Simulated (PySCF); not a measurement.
**Run report: C5H12O2, NMR shielding calculation**

The run: NMR shielding calculation of C5H12O2. Method and program: GIAO PBE0/pcSseg-1 NMR shielding, non-relativistic, gas phase (PySCF 2.14.0).

The geometry comes from this level: GFN2-xTB. Figures and captions count atoms from 1; the log counts them from 0 in places.

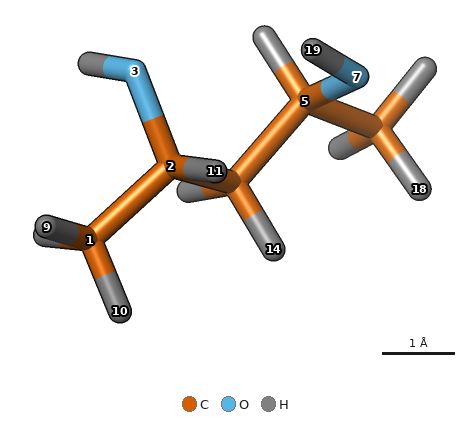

**Figure 1.** The structure (stick view, seen at a tilt; atoms are numbered from 1 in the order of the input). Bond lengths as drawn: C–C 1.52 to 1.54 Å, C–H 1.09 to 1.10 Å, C–O 1.41 to 1.42 Å and H–O 0.96 Å.

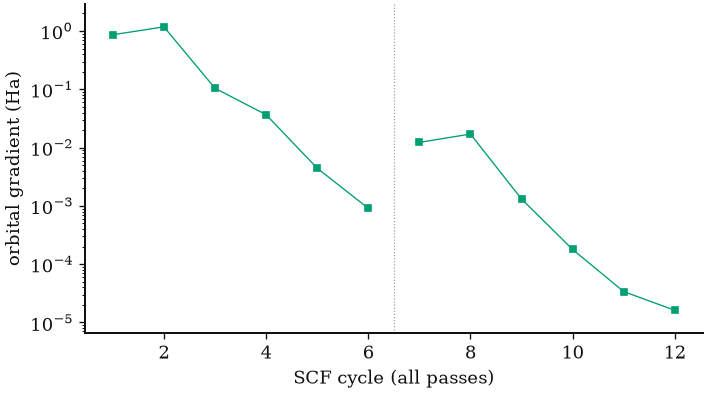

**Figure 2.** Convergence of the self-consistent field: orbital gradient against the SCF cycle. The dotted line marks the change from a coarse to the final integration grid. The first 6 cycles use a coarse grid, the final grid takes over at cycle 7, and the field converges after 12 cycles in all.

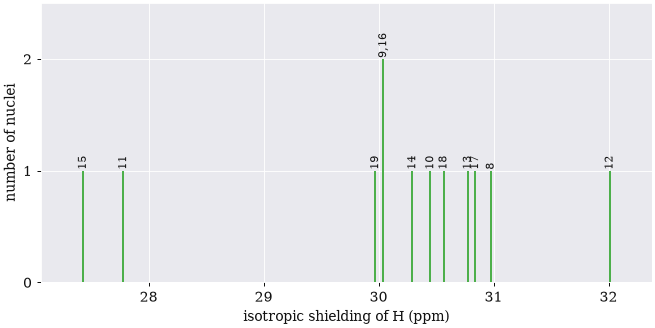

**Figure 3.** Isotropic shieldings of the hydrogen nuclei in this fixed geometry, labelled by atom number; shielding grows to the right, so chemical shift grows to the left. The least shielded is H15 (27.4 ppm), the most shielded H12 (32.0 ppm).

The input and output of the run follow.

### Input
```
{"job": {"xc": "PBE0", "basis": "pcSseg-1", "kind": "nmr", "pop": false}, "charge": 0, "multiplicity": 1}
C     -2.477262     0.420574     0.368298
C     -1.107747     0.616628    -0.279312
O     -1.141766     0.308757    -1.660105
C     -0.033611    -0.196757     0.460685
C      1.310386    -0.228160    -0.291707
C      2.402022    -0.829375     0.586213
O      1.731207     1.062487    -0.675214
H     -2.763605    -0.630159     0.338880
H     -3.227053     0.999936    -0.165097
H     -2.453311     0.745106     1.404541
H     -0.843674     1.679488    -0.243149
H     -1.456618    -0.596913    -1.761628
H     -0.375950    -1.225798     0.594655
H      0.115477     0.248325     1.445016
H      1.190999    -0.852352    -1.192789
H      3.332724    -0.881116     0.028690
H      2.121663    -1.827711     0.910583
H      2.557751    -0.197336     1.456250
H      1.108565     1.393625    -1.332273
```

The first line tells a small driver script what to run in PySCF; the rest is the geometry in Å.

Run as:
```bash
OMP_NUM_THREADS=1 python <driver script> task.json out
```

### Output
```
coarse grid: 15048 points
cycle   1  E = -347.5547075230  dE =  7.101e-01  |g| = 8.650e-01  |ddm| = 3.603e+00
cycle   2  E = -347.4458110138  dE =  1.089e-01  |g| = 1.179e+00  |ddm| = 1.714e+00
cycle   3  E = -347.6953528972  dE = -2.495e-01  |g| = 1.042e-01  |ddm| = 1.124e+00
cycle   4  E = -347.6973837979  dE = -2.031e-03  |g| = 3.670e-02  |ddm| = 1.037e-01
cycle   5  E = -347.6977015944  dE = -3.178e-04  |g| = 4.440e-03  |ddm| = 3.396e-02
cycle   6  E = -347.6977054523  dE = -3.858e-06  |g| = 9.102e-04  |ddm| = 4.557e-03
final grid: 142920 points
cycle   7  E = -347.7622974106  dE = -5.094e-05  |g| = 1.230e-02  |ddm| = 3.500e-02
cycle   8  E = -347.7622711654  dE =  2.625e-05  |g| = 1.709e-02  |ddm| = 2.200e-02
cycle   9  E = -347.7623288783  dE = -5.771e-05  |g| = 1.314e-03  |ddm| = 1.286e-02
cycle  10  E = -347.7623292252  dE = -3.469e-07  |g| = 1.790e-04  |ddm| = 1.206e-03
cycle  11  E = -347.7623292320  dE = -6.764e-09  |g| = 3.386e-05  |ddm| = 2.022e-04
cycle  12  E = -347.7623292322  dE = -2.057e-10  |g| = 1.620e-05  |ddm| = 4.762e-05
converged SCF energy = -347.7623292322

GIAO shielding tensors (ppm)
atom      isotropic    diamagn.    paramagn.     s11        s22        s33       span
  0 C      159.370     246.774     -87.404    142.539    148.069    187.501     44.962
  1 C      118.196     245.688    -127.493     88.537    109.275    156.775     68.238
  2 O      271.524     391.857    -120.333    234.506    262.698    317.368     82.862
  3 C      133.428     253.280    -119.852    110.915    127.689    161.680     50.765
  4 C      118.895     243.476    -124.581     93.576    108.584    154.525     60.949
  5 C      162.538     246.835     -84.297    147.184    153.109    187.320     40.136
  6 O      285.851     390.550    -104.698    259.439    274.800    323.314     63.875
  7 H       30.976      30.522       0.454     27.700     29.644     35.583      7.883
  8 H       30.028      28.407       1.620     26.051     27.321     36.711     10.659
  9 H       30.450      29.511       0.939     26.129     28.338     36.883     10.754
 10 H       27.778      32.473      -4.695     25.391     27.360     30.584      5.192
 11 H       32.010      34.433      -2.423     24.944     28.606     42.479     17.535
 12 H       30.776      35.133      -4.357     26.636     31.676     34.016      7.379
 13 H       30.293      34.352      -4.059     26.164     30.974     33.742      7.579
 14 H       27.428      32.249      -4.820     25.018     26.604     30.663      5.645
 15 H       30.053      28.122       1.932     25.828     27.365     36.967     11.139
 16 H       30.840      29.793       1.047     26.478     29.135     36.907     10.429
 17 H       30.565      29.746       0.819     27.120     28.995     35.580      8.460
 18 H       29.971      33.489      -3.519     19.637     29.059     41.216     21.579
```

### Key numbers

```json
{"quantity": "outcome", "value": "converged"}
{"quantity": "total energy", "value": "−347.762329 hartree"}
{"quantity": "HOMO", "value": "−7.52 eV"}
{"quantity": "LUMO", "value": "1.05 eV"}
{"quantity": "dipole moment", "value": "2.58 D"}
{"quantity": "isotropic shielding, C", "value": "118.2 to 162.5 ppm"}
{"quantity": "isotropic shielding, O", "value": "271.5 to 285.9 ppm"}
{"quantity": "isotropic shielding, H", "value": "27.4 to 32.0 ppm"}
{"quantity": "hardware", "value": "1 CPU thread, shared host"}
{"quantity": "wall time", "value": "23 s"}
{"quantity": "peak memory", "value": "1.1 GiB"}
```

Hardware used: one thread of Arm Neoverse V2. The machine was shared with other jobs.
